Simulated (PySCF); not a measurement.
## C₄H₅FOSi: one change and its effect

System: C₄H₅FOSi.
Method of run 1: GIAO PBE0/6-31G NMR shielding, non-relativistic, gas phase (PySCF 2.14.0).

The geometry comes from this level: PBE0-D3(BJ)/def2-SVP. Text and figures count atoms from 1; the logs count them from 0 in places.

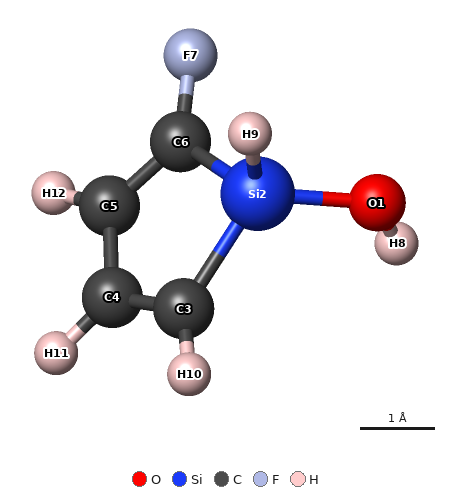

Fig. 1: The input geometry (ball-and-stick view, seen at a tilt; atoms are numbered from 1 in the order of the input).

**The input, run 1**
```
{"job": {"kind": "nmr", "xc": "PBE0", "basis": "6-31G", "pop": true}, "charge": 0, "multiplicity": 1}
O      2.196473    -1.261932    -0.114864
Si     0.628650    -0.977646     0.357592
C     -0.655861    -0.725314    -0.974763
C     -1.224102     0.481772    -0.761706
C     -0.725053     1.316278     0.356049
C      0.269495     0.753722     1.062685
F      0.852001     1.337665     2.103781
H      2.549415    -0.693855    -0.806051
H      0.322630    -2.049460     1.339730
H     -0.987831    -1.387061    -1.776928
H     -2.042693     0.871605    -1.377748
H     -1.145812     2.301968     0.573335
```

The first line tells a small driver script what to run in PySCF; the rest is the geometry in Å.

Command:
```bash
OMP_NUM_THREADS=1 python <driver script> task.json out
```

Hardware: 1 CPU thread, shared host.

**Output (run 1)**
```
coarse grid: 11240 points
cycle   1  E = -619.2682733115  dE =  1.185e+00  |g| = 8.054e-01  |ddm| = 3.562e+00
cycle   2  E = -619.0520620015  dE =  2.162e-01  |g| = 1.316e+00  |ddm| = 2.055e+00
cycle   3  E = -619.3990462951  dE = -3.470e-01  |g| = 1.239e-01  |ddm| = 1.439e+00
cycle   4  E = -619.4028943663  dE = -3.848e-03  |g| = 3.900e-02  |ddm| = 2.015e-01
cycle   5  E = -619.4032030639  dE = -3.087e-04  |g| = 1.170e-02  |ddm| = 4.105e-02
cycle   6  E = -619.4032310614  dE = -2.800e-05  |g| = 2.905e-03  |ddm| = 1.337e-02
cycle   7  E = -619.4032328789  dE = -1.818e-06  |g| = 1.144e-03  |ddm| = 4.006e-03
final grid: 106432 points
cycle   8  E = -619.3490991253  dE = -1.049e-05  |g| = 7.576e-03  |ddm| = 1.707e-02
cycle   9  E = -619.3490834192  dE =  1.571e-05  |g| = 1.158e-02  |ddm| = 2.046e-02
cycle  10  E = -619.3491128872  dE = -2.947e-05  |g| = 1.149e-03  |ddm| = 1.282e-02
cycle  11  E = -619.3491131979  dE = -3.108e-07  |g| = 1.785e-04  |ddm| = 1.261e-03
cycle  12  E = -619.3491132038  dE = -5.844e-09  |g| = 1.034e-04  |ddm| = 2.705e-04
cycle  13  E = -619.3491132067  dE = -2.867e-09  |g| = 1.916e-05  |ddm| = 1.269e-04
cycle  14  E = -619.3491132067  dE = -8.674e-11  |g| = 7.021e-06  |ddm| = 2.825e-05
converged SCF energy = -619.3491132067

GIAO shielding tensors (ppm)
atom      isotropic    diamagn.    paramagn.     s11        s22        s33       span
  0 O      332.343     393.836     -61.493    274.594    331.431    391.003    116.409
  1 Si     437.628     880.917    -443.290    397.741    438.714    476.427     78.687
  2 C       87.630     264.481    -176.851    -10.082     90.083    182.889    192.971
  3 C       55.024     254.977    -199.953    -58.834     59.676    164.229    223.063
  4 C       78.978     257.389    -178.411    -22.248    100.165    159.016    181.263
  5 C       28.422     260.012    -231.590    -57.740     49.815     93.193    150.933
  6 F      299.882     469.914    -170.032    174.906    231.531    493.209    318.304
  7 H       32.438      29.576       2.862     24.219     27.743     45.350     21.131
  8 H       27.172      29.361      -2.189     23.684     25.148     32.683      8.999
  9 H       27.197      30.820      -3.622     25.738     26.820     29.034      3.296
 10 H       25.538      28.798      -3.261     23.716     24.667     28.230      4.515
 11 H       26.410      29.365      -2.956     23.773     25.599     29.857      6.084
```

The input of run 2 differs as follows (lines with − go, lines with + come):
```diff
-"basis": "6-31G"
+"basis": "STO-3G"
```

What does this change do to the results?

The total energy of run 2 is 4740.2 kcal/mol higher, which measures the change of settings and not a stability. The HOMO goes from −6.65 to −3.77 eV. The LUMO goes from −1.70 to 2.07 eV. The dipole moment goes from 2.92 to 0.82 D. Of all shieldings, the largest change is that of Si2, by +92.4 ppm. The SCF takes 13 iterations against 14. The basis functions go from 77 to 44.

**Output (run 2)**
```
coarse grid: 11240 points
cycle   1  E = -611.7048964306  dE =  1.095e+00  |g| = 6.202e-01  |ddm| = 4.735e+00
cycle   2  E = -611.5884741308  dE =  1.164e-01  |g| = 9.261e-01  |ddm| = 2.106e+00
cycle   3  E = -611.8430680568  dE = -2.546e-01  |g| = 6.803e-02  |ddm| = 1.329e+00
cycle   4  E = -611.8446075126  dE = -1.539e-03  |g| = 3.580e-02  |ddm| = 1.678e-01
cycle   5  E = -611.8449106034  dE = -3.031e-04  |g| = 1.981e-02  |ddm| = 6.562e-02
cycle   6  E = -611.8450318109  dE = -1.212e-04  |g| = 1.650e-03  |ddm| = 2.668e-02
cycle   7  E = -611.8450327346  dE = -9.237e-07  |g| = 3.868e-04  |ddm| = 2.875e-03
final grid: 106432 points
cycle   8  E = -611.7951529050  dE = -6.118e-06  |g| = 3.887e-03  |ddm| = 1.528e-02
cycle   9  E = -611.7951516925  dE =  1.213e-06  |g| = 4.381e-03  |ddm| = 1.218e-02
cycle  10  E = -611.7951580874  dE = -6.395e-06  |g| = 3.411e-04  |ddm| = 6.513e-03
cycle  11  E = -611.7951581235  dE = -3.617e-08  |g| = 1.212e-04  |ddm| = 5.854e-04
cycle  12  E = -611.7951581278  dE = -4.250e-09  |g| = 2.671e-05  |ddm| = 1.702e-04
cycle  13  E = -611.7951581280  dE = -2.198e-10  |g| = 7.193e-06  |ddm| = 4.113e-05
converged SCF energy = -611.7951581280

GIAO shielding tensors (ppm)
atom      isotropic    diamagn.    paramagn.     s11        s22        s33       span
  0 O      405.626     373.823      31.802    296.089    431.103    489.685    193.597
  1 Si     530.017     869.774    -339.757    462.358    548.243    579.450    117.091
  2 C      133.296     258.037    -124.740     42.828    135.567    221.494    178.667
  3 C      112.182     254.317    -142.135     21.988    119.413    195.146    173.158
  4 C      128.965     256.371    -127.406     42.405    144.258    200.233    157.828
  5 C       94.409     262.538    -168.128     33.783     96.738    152.706    118.923
  6 F      306.909     452.250    -145.341    160.804    215.112    544.812    384.009
  7 H       35.345      30.209       5.136     27.818     32.396     45.821     18.003
  8 H       29.303      31.017      -1.714     25.591     26.570     35.747     10.156
  9 H       27.455      31.135      -3.680     25.977     27.205     29.182      3.205
 10 H       26.512      30.438      -3.927     24.639     25.085     29.811      5.171
 11 H       27.174      30.824      -3.650     24.839     24.944     31.738      6.899
```

**The two runs side by side**

```tsv
quantity	run 1	run 2
outcome	converged	converged
total energy (hartree)	−619.349113	−611.795158
HOMO (eV)	−6.65	−3.77
LUMO (eV)	−1.70	2.07
dipole moment (D)	2.92	0.82
shielding of O1 (ppm)	332.3	405.6
shielding of Si2 (ppm)	437.6	530.0
shielding of C3 (ppm)	87.6	133.3
shielding of C4 (ppm)	55.0	112.2
shielding of C5 (ppm)	79.0	129.0
shielding of C6 (ppm)	28.4	94.4
shielding of F7 (ppm)	299.9	306.9
SCF iterations	14	13
basis functions	77	44
wall time (shared host)	14 s	6.2 s
```

Hardware used for the timed runs behind this: one thread of Arm Neoverse N1. The machines were shared with other jobs.
